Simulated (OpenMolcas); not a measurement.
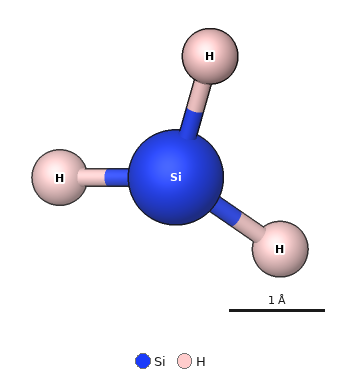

*The input geometry (ball-and-stick view, seen at a tilt).*

Bond lengths as drawn: H–Si 1.45 Å.

Single-point calculation of SiH3 (part 1 of 2)

SiH3, multiplicity 2, SMILES [SiH3], computed with ROMP2/STO-3G, ROHF (OpenMolcas 26.06).

The geometry comes from this level: GFN2-xTB.

**The input**
```
* H3Si ROMP2
>>> EXPORT MOLCAS_PRINT=2
&GATEWAY
BasLib=$CurrDir
Coord
4
bohr
Si     0.39034183    -0.03571582    -0.21748858
H      1.10947711     1.25058295     2.08935679
H     -0.36842101    -2.64862124     0.08199522
H     -1.13139793     1.43375411    -1.95386343
Basis=STO-3G
Group=NoSym
&SEWARD
&SCF
UHF
Spin=2
Thresholds=1e-10 1e-07 1e-07 1e-05
PrOrbitals=1 1
&RASSCF
FileOrb=$Project.UnaOrb
Spin=2
Nactel=1 0 0
Inactive=8
Ras2=1
OutOrbitals=Canonical
OrbListing=Nothing
&CASPT2
IPEA=0.0
Frozen=5
```

Machine: 1 thread of Arm Neoverse V1, 24 GiB of memory available, shared host.

Command:
```bash
export MOLCAS_MEM=1860
pymolcas job.inp > job.log
```

**Output**
```
--- Start Module: gateway ---

                                              &GATEWAY

                       available to each process: 1.9 GB of memory, 1 thread

 Basis Set     1 Label: SI.STO-3G
 Basis set is read from library:.
 basistype.tbl is not found

 Basis Set     2 Label: H.STO-3G
 Basis set is read from library:.
 basistype.tbl is not found

++    Symmetry information:
      ---------------------

                    Character Table for C1

                             E
                    a        1  x, y, xy, Rz, z, xz, Ry, yz, Rx, I
--

++    Basis set information:
      ----------------------

      Basis set label: SI.STO-3G.........

      Electronic valence basis set:
      ------------------
      Associated Effective Charge  14.000000 au
      Associated Actual Charge     14.000000 au
      Nuclear Model: Point charge

      Shell  nPrim  nBasis  Cartesian Spherical Contaminant
         s       9       3        X
         p       6       2        X

      Basis set label: H.STO-3G.........

      Electronic valence basis set:
      ------------------
      Associated Effective Charge   1.000000 au
      Associated Actual Charge      1.000000 au
      Nuclear Model: Point charge

      Shell  nPrim  nBasis  Cartesian Spherical Contaminant
         s       3       1        X
--

++    Molecular structure info:
      -------------------------

                    ************************************************
                    **** Cartesian Coordinates / bohr, angstrom ****
                    ************************************************

     Center  Label                x              y              z                     x              y              z
        1      SI1              0.390342      -0.035716      -0.217489              0.206560      -0.018900      -0.115090
        2      H2               1.109477       1.250583       2.089357              0.587110       0.661780       1.105640
        3      H3              -0.368421      -2.648621       0.081995             -0.194960      -1.401590       0.043390
        4      H4              -1.131398       1.433754      -1.953863             -0.598710       0.758710      -1.033940

                    ***************************************
                    *    InterNuclear Distances / bohr    *
                    ***************************************

               1 SI1           2 H2            3 H3            4 H4
    1 SI1      0.000000
    2 H2       2.737381        0.000000
    3 H3       2.737277        4.627902        0.000000
    4 H4       2.736792        4.626305        4.625218        0.000000

                    *******************************************
                    *    InterNuclear Distances / angstrom    *
                    *******************************************

               1 SI1           2 H2            3 H3            4 H4
    1 SI1      0.000000
    2 H2       1.448560        0.000000
    3 H3       1.448505        2.448980        0.000000
    4 H4       1.448248        2.448135        2.447560        0.000000

                    **************************************
                    *    Valence Bond Angles / degree    *
                    **************************************
                          Atom centers                 Phi
                      2 H2       1 SI1      3 H3       115.41
                      2 H2       1 SI1      4 H4       115.37
                      3 H3       1 SI1      4 H4       115.33
--

            Nuclear Potential Energy             15.99286864 au

--- Stop Module: gateway /rc=_RC_ALL_IS_WELL_ ---

--- Start Module: seward ---

                                              &SEWARD

                       available to each process: 1.9 GB of memory, 1 thread

               SEWARD will generate:
                  Multipole Moment integrals up to order  2
                  Kinetic Energy integrals
                  Nuclear Attraction integrals (point charge)
                  One-Electron Hamiltonian integrals
                  Velocity integrals
                  Orbital angular momentum around (  0.3396  -0.0311  -0.1892 )
                  Velocity quadrupole around (  0.3396  -0.0311  -0.1892 )
                  Two-Electron Repulsion integrals

                   Integrals are discarded if absolute value <: 1.00E-14
                   Integral cutoff threshold is set to       <: 1.00E-16

            Nuclear Potential Energy             15.99286864 au

      Basis set specifications :
      Symmetry species         a
      Basis functions           12

--- Stop Module: seward /rc=_RC_ALL_IS_WELL_ ---

--- Start Module: scf ---

                                                &SCF

                       available to each process: 1.9 GB of memory, 1 thread

++    Input section:
      --------------

      Header of the integral files:

      Cartesian coordinates in angstrom:
      -----------------------------------------------------
      No.  Label        X            Y            Z
      -----------------------------------------------------
       1   SI1        0.20656000  -0.01890000  -0.11509000
       2   H2         0.58711000   0.66178000   1.10564000
       3   H3        -0.19496000  -1.40159000   0.04339000
       4   H4        -0.59871000   0.75871000  -1.03394000
      -----------------------------------------------------
      Nuclear repulsion energy =   15.99286864
--

++    Orbital specifications:
      -----------------------

      Symmetry species               1
                                     a
      Frozen orbitals                0
      Occupied orbitals alpha        9
      Occupied orbitals beta         8
      Secondary orbitals alpha       3
      Secondary orbitals beta        4
      Deleted orbitals               0
      Total number of orbitals      12
      Number of basis functions     12
--

      Molecular charge                           0.000

++    Optimization specifications:
      ----------------------------

      SCF Algorithm: Conventional USCF
      D(i)-D(i-1) density differences are used
      Number of density matrices in core                 5
      Maximum number of NDDO SCF iterations            400
      Maximum number of HF SCF iterations              400
      Threshold for SCF energy change             1.00E-10
      Threshold for density matrix                1.00E-07
      Threshold for Fock matrix                   1.00E-07
      Threshold for linear dependence             1.00E-09
      Threshold at which DIIS is turned on        1.50E-01
      Maximum depth in the DIIS procedure                5
      Maximum depth in the BFGS Hessian update          30
      Threshold at which QNR/C2DIIS is turned on  7.50E-02
      Threshold for Norm(delta) (QNR/C2DIIS)      1.00E-05
      All orbitals punched on: UHFORB
--

      Input vectors read from INPORB
      Orbital file label: *Guess orbitals

++ Convergence information
                               UHF SCF        iterations: Energy and convergence statistics

Iter     Tot. SCF        One-elec.       Two-elec.     Energy      Max Dij or  Max Fij      DNorm      TNorm      AccCon     Time
         Energy          Energy          Energy        Change      Delta Norm                                                in Sec.
   1  -287.229362544  -431.647246714   128.425015533   0.00E+00    1.26E-01*   1.12E-01*    6.18E+00   5.37E+01   None         0.
   2  -287.268314134  -432.223028746   128.961845974  -3.90E-02*   1.88E-02*   1.09E-02*    4.67E-01   5.38E+01   EDIIS        0.
   3  -287.268962890  -432.248099306   128.986267778  -6.49E-04*   7.25E-03*   5.12E-03*    6.31E-02   5.38E+01   c2DIIS       0.
   4  -287.269142539  -432.253486808   128.991475631  -1.80E-04*   1.07E-02*   2.37E-03*    2.65E-02   5.38E+01   QNRc2DIIS    0.
   5  -287.269191719  -432.254344539   128.992284182  -4.92E-05*   2.30E-02*   1.59E-03*    1.78E-02   5.38E+01   QNRc2DIIS    0.
   6  -287.269234403  -432.256968368   128.994865327  -4.27E-05*   6.01E-04*   1.44E-04*    3.83E-02   5.38E+01   QNRc2DIIS    0.
   7  -287.269234459  -432.257193962   128.995090864  -5.61E-08*   1.34E-04*   2.08E-05*    1.03E-03   5.38E+01   QNRc2DIIS    0.
   8  -287.269234461  -432.257179828   128.995076728  -2.14E-09*   1.69E-05*   3.13E-06*    3.02E-04   5.38E+01   QNRc2DIIS    0.
   9  -287.269234461  -432.257188199   128.995085100  -4.48E-11    2.27E-06    3.69E-07*    3.44E-05   5.38E+01   QNRc2DIIS    0.
  10  -287.269234461  -432.257187591   128.995084492  -3.98E-13    3.57E-07    5.64E-08     5.56E-06   5.38E+01   QNRc2DIIS    0.

       Convergence after  10 Iterations
--

 *****************************************************************************************************************************
 *                                             SCF/KS-DFT Program, Final results                                             *
 *                                                       Final Results                                                       *
 *****************************************************************************************************************************

::    Total SCF energy                               -287.2692344614
      One-electron energy                            -432.2571875913
      Two-electron energy                             128.9950844918
      Nuclear repulsion energy                         15.9928686381
      Kinetic energy (interpolated)                   283.5737949261
      Virial theorem                                    1.0130316680
      Total spin, S(S+1)                                0.7555461225
      Total spin, S                                     0.5027692269
      Max non-diagonal density matrix element           0.0000001797
      Max non-diagonal Fock matrix element              0.0000000356

      All orbitals with orbital energies smaller than  E(LUMO)+0.5 are printed

++    Molecular orbitals:
      -------------------

      Title: UHF orbitals (alpha)

      Molecular orbitals for symmetry species 1: a

          Orbital            1         2         3         4         5         6         7         8         9        10
          Energy          -67.8977   -5.9019   -3.9419   -3.9217   -3.9217   -0.6799   -0.4219   -0.4218   -0.2208    0.4858
          Occ. No.          1.0000    1.0000    1.0000    1.0000    1.0000    1.0000    1.0000    1.0000    1.0000    0.0000

          Orbital           11        12
          Energy            0.6018    0.6021
          Occ. No.          0.0000    0.0000

--

      All orbitals with orbital energies smaller than  E(LUMO)+0.5 are printed

++    Molecular orbitals:
      -------------------

      Title: UHF orbitals (beta)

      Molecular orbitals for symmetry species 1: a

          Orbital            1         2         3         4         5         6         7         8         9        10
          Energy          -67.8875   -5.8842   -3.9130   -3.9130   -3.8934   -0.6156   -0.4155   -0.4155    0.2725    0.5113
          Occ. No.          1.0000    1.0000    1.0000    1.0000    1.0000    1.0000    1.0000    1.0000    0.0000    0.0000

          Orbital           11        12
          Energy            0.6363    0.6366
          Occ. No.          0.0000    0.0000

--

++    Molecular charges:
      ------------------

      Mulliken charges per centre and basis function type
      ---------------------------------------------------

                            SI1                     H2                      H3                      H4
                     alpha        beta       alpha        beta       alpha        beta       alpha        beta
      1s           2.7014      2.5213      0.5577      0.5974      0.5577      0.5974      0.5577      0.5975
      2px          1.7477      1.0926      0.0000      0.0000      0.0000      0.0000      0.0000      0.0000
      2pz          1.4946      1.2600      0.0000      0.0000      0.0000      0.0000      0.0000      0.0000
      2py          1.3832      1.3338      0.0000      0.0000      0.0000      0.0000      0.0000      0.0000
      Total        7.3269      6.2077      0.5577      0.5974      0.5577      0.5974      0.5577      0.5975
      Total             13.5346                  1.1551                  1.1551                  1.1552

      Charge            0.4654                 -0.1551                 -0.1551                 -0.1552

      Total electronic charge=   17.000000

      Total            charge=   -0.000000
--

++    Molecular orbitals:
      -------------------

      Title: Natural orbitals

      Molecular orbitals for symmetry species 1: a

          Orbital            1         2         3         4         5         6         7         8         9        10
          Energy          -67.8926   -5.8924   -3.9169   -3.9152   -3.9152   -0.4205   -0.4204   -0.6445    0.0221    0.4976
          Occ. No.          2.0000    2.0000    2.0000    2.0000    2.0000    1.9993    1.9993    1.9986    1.0000    0.0014

          Orbital           11        12
          Energy            0.6187    0.6190
          Occ. No.          0.0007    0.0007

--

++    Molecular properties:
      ---------------------

      Charge (e):
                      =   -0.0000
      Dipole Moment (debye):
      Origin of the operator (angstrom)=    0.1797   -0.0164   -0.1001
                   X=  2.1744E-01               Y= -1.9915E-02               Z= -1.1976E-01           Total=  2.4903E-01
      Quadrupole Moment (debye*angstrom):
      Origin of the operator (angstrom)=    0.1797   -0.0164   -0.1001
                  XX= -1.2911E+01              XY= -1.0364E-01              XZ= -6.3117E-01              YY= -1.4031E+01
                  YZ=  5.7322E-02              ZZ= -1.3688E+01
      In traceless form (debye*angstrom)
                  XX=  9.4835E-01              XY= -1.5546E-01              XZ= -9.4676E-01              YY= -7.3162E-01
                  YZ=  8.5983E-02              ZZ= -2.1673E-01
--

--- Stop Module: scf /rc=_RC_ALL_IS_WELL_ ---

--- Start Module: rasscf ---
```

Run time: the OpenMolcas run behind this (4 atoms in its input) took 2.3 s (wall time) on one thread of Arm Neoverse V1. The machine was shared with other jobs, which can slow a run.
